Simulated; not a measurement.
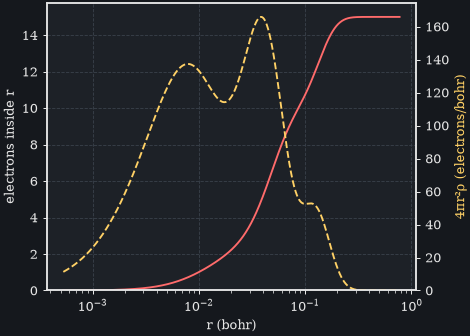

The americium ion Am⁸⁰⁺ in the configuration [Ne] 3s2 3p3. Method: scalar-relativistic Kohn-Sham, r2SCAN, spin-unpolarised, spherical densities, finite nucleus; computed with the in-house radial solver.

The plot shows the number of electrons inside radius r (solid) and the radial density 4πr²ρ (dashed).

What does the plot show?

Answer. The count levels off at 15 electrons. Half of them lie within 0.0558 bohr, 90 % within 0.157 bohr and 99 % within 0.234 bohr. The radial density has minima at 0.0173 and 0.0999 bohr, where the count stands at 1.9 and 10.7; these part the shells that the density resolves.

Run time: the run behind this took 0.05 s on one thread (processor not recorded).
